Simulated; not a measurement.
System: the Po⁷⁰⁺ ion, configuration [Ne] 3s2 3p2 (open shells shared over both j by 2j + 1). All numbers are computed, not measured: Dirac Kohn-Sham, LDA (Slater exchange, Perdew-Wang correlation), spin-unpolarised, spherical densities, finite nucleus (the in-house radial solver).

```
Z 84
configuration [Ne] 3s2 3p2
relativity Dirac
functional lda,pw
spin unpolarised
j_filling average
nucleus finite rms 5.5628 fm
c 137.035999084
```

Wanted: the radial probability densities P² (large components) of 2s, 3p1/2 and 2p1/2.

2p1/2: outer maximum at 0.0401 bohr, ⟨r⟩ = 0.0523 bohr, 0 nodes, eigenvalue −22.22 keV; 2s: outer maximum at 0.0552 bohr, ⟨r⟩ = 0.0640 bohr, 1 node, eigenvalue −22.77 keV; 3p1/2: outer maximum at 0.137 bohr, ⟨r⟩ = 0.145 bohr, 1 node, eigenvalue −9013 eV.

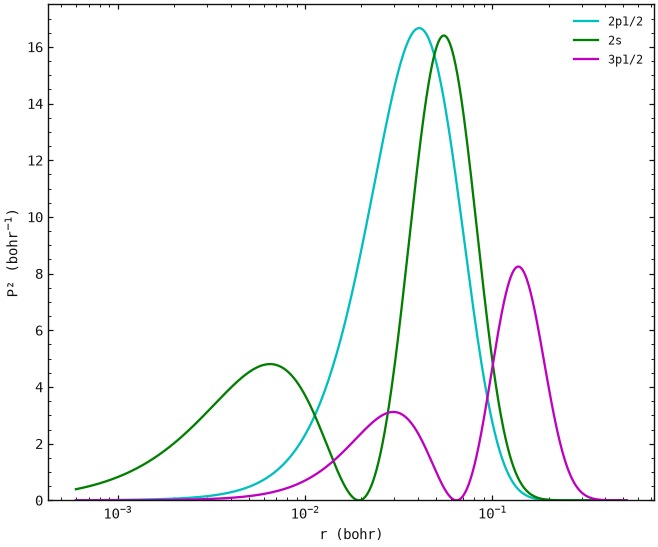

Time and hardware: the run behind this took 0.05 s (wall time) on one thread (processor not recorded).
